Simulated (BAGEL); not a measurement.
# AlH2SOF (SMILES [OH][Al]([F])[SH]) at HF/3-21G (density fitting with qzvpp-jkfit)

Aim: the vertical ionisation energy of AlH2SOF at HF/3-21G (density fitting with qzvpp-jkfit), from 2 runs. 

The results are computed with BAGEL 1.2.2.

**1. The structure to begin with**

AlH2SOF: 6 atoms, total charge 0, spin state singlet. SMILES: `[OH][Al]([F])[SH]`. The coordinates come from a PBE0-D4/def2-TZVP relaxation. This is one conformer, not always the lowest.

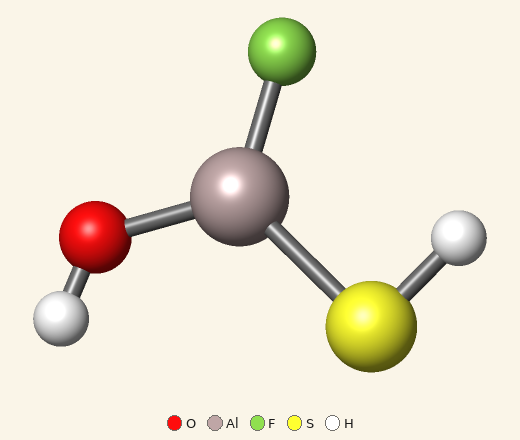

Viewed from a chosen angle; oxygen red, aluminium light grey, fluorine green, sulfur yellow, hydrogen white.

**2. A single-point energy at HF/3-21G (density fitting with qzvpp-jkfit)**

Input file hf.json:

```json
{ "bagel": [

{
  "title": "molecule",
  "basis": "3-21g",
  "df_basis": "qzvpp-jkfit",
  "angstrom": true,
  "geometry": [
    { "atom": "O", "xyz": [       1.399600,      -0.456300,      -1.028900 ] },
    { "atom": "Al", "xyz": [       0.238600,      -0.260800,       0.168100 ] },
    { "atom": "F", "xyz": [       0.421300,      -1.101000,       1.565700 ] },
    { "atom": "S", "xyz": [      -1.478600,       1.043100,      -0.050300 ] },
    { "atom": "H", "xyz": [       1.392200,      -0.019300,      -1.877900 ] },
    { "atom": "H", "xyz": [      -1.931000,       0.730400,       1.177100 ] }
  ]
},

{ "title": "hf" },

{ "title": "print", "file": "orbitals.molden", "orbitals": true }

]}
```

On the command line:

```
BAGEL_NUM_THREADS=1 BAGEL hf.json > hf.out
```

Log:

```text
* using 1 threads per process

  ===============================================================
  ===============================================================

  *** Geometry ***

  { "atom" : "O", "xyz" : [      2.644861,     -0.862282,     -1.944339 ] },
  { "atom" : "Al", "xyz" : [      0.450889,     -0.492841,      0.317663 ] },
  { "atom" : "F", "xyz" : [      0.796142,     -2.080588,      2.958744 ] },
  { "atom" : "S", "xyz" : [     -2.794149,      1.971173,     -0.095053 ] },
  { "atom" : "H", "xyz" : [      2.630877,     -0.036472,     -3.548717 ] },
  { "atom" : "H", "xyz" : [     -3.649061,      1.380256,      2.224397 ] },

  Number of auxiliary basis functions:      446

  Since a DF basis is specified, we compute 2- and 3-index integrals:
    o Being stored without compression. Storage requirement is 0.008 GB

  Number of basis functions:       48
  Number of electrons      :       48

    * METHOD: MOLECULE                             0.14

  *** RHF ***

  === Nuclear Repulsion ===
   200.4958306349

      * DIIS with orbital gradients will be used.

  === RHF iteration (3-21g) ===
      0       -810.63158864          0.03415236           0.03
      1       -810.77605154          0.02046755           0.03
      2       -810.83841692          0.00123899           0.03
      3       -810.83905119          0.00038671           0.03
      4       -810.83910414          0.00012083           0.03
      5       -810.83911254          0.00003544           0.03
      6       -810.83911332          0.00001210           0.03
      7       -810.83911342          0.00000278           0.03
      8       -810.83911342          0.00000134           0.03
      9       -810.83911342          0.00000043           0.03
     10       -810.83911342          0.00000014           0.03
     11       -810.83911342          0.00000006           0.03
     12       -810.83911342          0.00000002           0.03
     13       -810.83911342          0.00000001           0.03
    * SCF iteration converged.

    * Permanent dipole moment:
           (    0.057524,    -0.249905,     0.413595) a.u.

    * METHOD: HF                                   0.53

    * METHOD: PRINT                                0.01

  ===============================================================
```

Run time: 0.8 s. Hardware: 1 thread of Arm Neoverse V1, shared host; peak memory 0.082 GiB.

**3. The doublet cation at the same level**

Input file job.json:

```json
{ "bagel": [

{
  "title": "molecule",
  "basis": "3-21g",
  "df_basis": "qzvpp-jkfit",
  "angstrom": "true",
  "geometry": [
    { "atom": "O", "xyz": [       1.399600,      -0.456300,      -1.028900 ] },
    { "atom": "Al", "xyz": [       0.238600,      -0.260800,       0.168100 ] },
    { "atom": "F", "xyz": [       0.421300,      -1.101000,       1.565700 ] },
    { "atom": "S", "xyz": [      -1.478600,       1.043100,      -0.050300 ] },
    { "atom": "H", "xyz": [       1.392200,      -0.019300,      -1.877900 ] },
    { "atom": "H", "xyz": [      -1.931000,       0.730400,       1.177100 ] }
  ]
},

{
  "title": "uhf",
  "charge": 1,
  "nopen": 1
},

{
  "title": "print",
  "file": "orbitals.molden",
  "orbitals": "true"
}

]}
```

On the command line:

```
BAGEL_NUM_THREADS=1 BAGEL job.json > job.out
```

Log:

```text
* using 1 threads per process

  ===============================================================
  ===============================================================

  *** Geometry ***

  { "atom" : "O", "xyz" : [      2.644861,     -0.862282,     -1.944339 ] },
  { "atom" : "Al", "xyz" : [      0.450889,     -0.492841,      0.317663 ] },
  { "atom" : "F", "xyz" : [      0.796142,     -2.080588,      2.958744 ] },
  { "atom" : "S", "xyz" : [     -2.794149,      1.971173,     -0.095053 ] },
  { "atom" : "H", "xyz" : [      2.630877,     -0.036472,     -3.548717 ] },
  { "atom" : "H", "xyz" : [     -3.649061,      1.380256,      2.224397 ] },

  Number of auxiliary basis functions:      446

  Since a DF basis is specified, we compute 2- and 3-index integrals:
    o Being stored without compression. Storage requirement is 0.008 GB

  Number of basis functions:       48
  Number of electrons      :       48

    * METHOD: MOLECULE                             0.14

  *** Open-shell HF ***

  === Nuclear Repulsion ===
   200.4958306349

      * DIIS with orbital gradients will be used.

  === UHF iteration (3-21g) ===
      0       -810.21394191          0.07206274           0.06
      1       -810.37962026          0.04918094           0.06
      2       -810.43630300          0.03234204           0.06
      3       -810.47444362          0.00130066           0.06
      4       -810.47476878          0.00064791           0.06
      5       -810.47484336          0.00019207           0.06
      6       -810.47486603          0.00006816           0.06
      7       -810.47487360          0.00002441           0.06
      8       -810.47487600          0.00000836           0.06
      9       -810.47487661          0.00000415           0.06
     10       -810.47487678          0.00000189           0.06
     11       -810.47487689          0.00000081           0.06
     12       -810.47487692          0.00000049           0.06
     13       -810.47487693          0.00000021           0.06
     14       -810.47487693          0.00000011           0.06
     15       -810.47487694          0.00000004           0.06
     16       -810.47487694          0.00000002           0.06
     17       -810.47487694          0.00000001           0.06
    * SCF iteration converged.

    * S^2 (UHF) is 0.7548

    * Permanent dipole moment:
           (    1.973944,    -1.664108,     0.576994) a.u.

    * METHOD: UHF                                  1.14

    * METHOD: PRINT                                0.01

  ===============================================================
```

Run time: 1.4 s. Hardware: 1 thread of Arm Neoverse V1, shared host; peak memory 0.082 GiB.

**4. What came out**

Level: HF/3-21G (density fitting with qzvpp-jkfit).

| quantity | value |
| --- | --- |
| singlet AlH2SOF: total energy | -810.83911 Eh |
| singlet AlH2SOF: dipole moment | 1.24 D |
| singlet AlH2SOF: HOMO energy | -11.10 eV |
| singlet AlH2SOF: LUMO energy | 2.39 eV |
| singlet AlH2SOF: HOMO–LUMO gap | 13.49 eV |
| doublet cation: total energy | -810.47488 Eh |
| doublet cation: ⟨S²⟩ | 0.755 |
| vertical ionisation energy (to the doublet cation) | 9.911 eV |

**Reading.** Removing an electron at fixed nuclei costs 9.91 eV (229 kcal/mol). The negative HOMO energy of the first species, 11.10 eV, lies 1.19 eV above that difference.
